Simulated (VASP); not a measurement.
# Electron bands of SnS monolayer

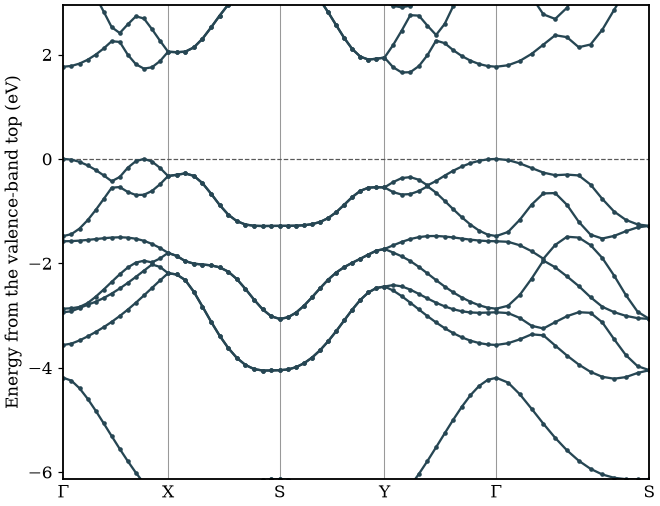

SnS monolayer, a = 4.346 Å and b = 4.068 Å in the plane. The plot shows bands calculated in VASP with the PBE functional (a plane-wave cutoff of 350 eV and 7 × 8 × 1 k-points). Dots are the computed points. Zero is the top of the valence band.

On the lines shown, the highest filled state is at Γ, the lowest empty one between Y and Γ (about 15 % of the way from Y). The gap between them is 1.66 eV and indirect; the smallest vertical gap is 1.73 eV, between X and Γ (about 23 % of the way from X). Gaps from PBE tend to fall short of measured ones, often by a third or more. Spin–orbit coupling is left out.

The run (VASP, SCF and bands, PBE+D3(BJ), SnS, 4 atoms, k-mesh 7×8×1, cutoff 350 eV) took 19 s on 4 MPI ranks of AMD EPYC 9R45 (Zen 5), shared host.
